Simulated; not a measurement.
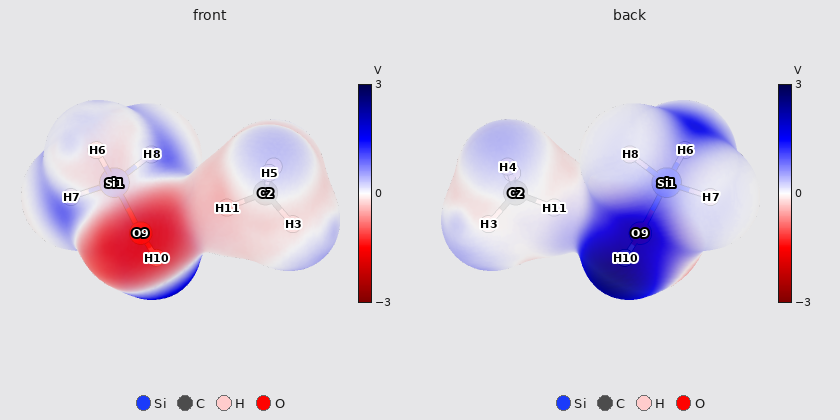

H$_{4}$OSi···CH$_{4}$. The electrostatic potential painted on the density surface at 0.002 e/bohr³, seen from the front and from behind; the colour scale runs from red (negative) to blue (positive).

These are results of RKS B3LYP-D4/def2-SVP, not measurements.

Input file:

```
crystal:
  periodic: [false, false, false]
  atoms:
    - { symbol: Si, position_ang: [-0.42288, 0.301919, -0.400556] }
    - { symbol: C, position_ang: [-0.12693, -0.247827, 2.628081] }
    - { symbol: H, position_ang: [-0.38083, -0.575615, 3.648765] }
    - { symbol: H, position_ang: [0.350082, -1.083002, 2.098138] }
    - { symbol: H, position_ang: [0.574282, 0.59596, 2.691651] }
    - { symbol: H, position_ang: [0.481663, 1.24108, 0.298606] }
    - { symbol: H, position_ang: [-0.35672, 0.592311, -1.868306] }
    - { symbol: H, position_ang: [0.009792, -1.113053, -0.221947] }
    - { symbol: O, position_ang: [-1.977, 0.581295, 0.167827] }
    - { symbol: H, position_ang: [-2.668767, -0.010576, -0.158731] }
    - { symbol: H, position_ang: [-1.047193, 0.069507, 2.108772] }
basis:
  gaussian: { orbitals: def2-SVP }
hamiltonian:
  xc: b3lyp
  dispersion: d4
relax:
  f_tol: 0.03
  max_steps: 50
output:
  orbitals: {}
```

Run with:

```sh
dft run input.yaml --threads 2 --pin off --max-ram 3072MiB --backend cpu --events-out ev --progress --plain --runs-dir out
```

The fields are those of the run's last geometry, not of the input's.

**Which sites attract a positive test charge, and which a negative one?**

A positive charge is drawn to the negative regions and a negative charge to the positive ones. The most negative region (about −1.4 V, or −32 kcal/mol for a unit charge) lies over O9, the most positive (about +2.6 V, or +60 kcal/mol for a unit charge) over H10. O9 is a likely acceptor of a hydrogen bond.

Time and hardware: the B3LYP-D4/def2-SVP relaxation behind this (11 atoms in its input) took 32 s of wall time on 2 threads of AMD EPYC 7B13 (Zen 3), with a peak memory of 0.17 GiB. The host was shared with other jobs. The program was a development build.
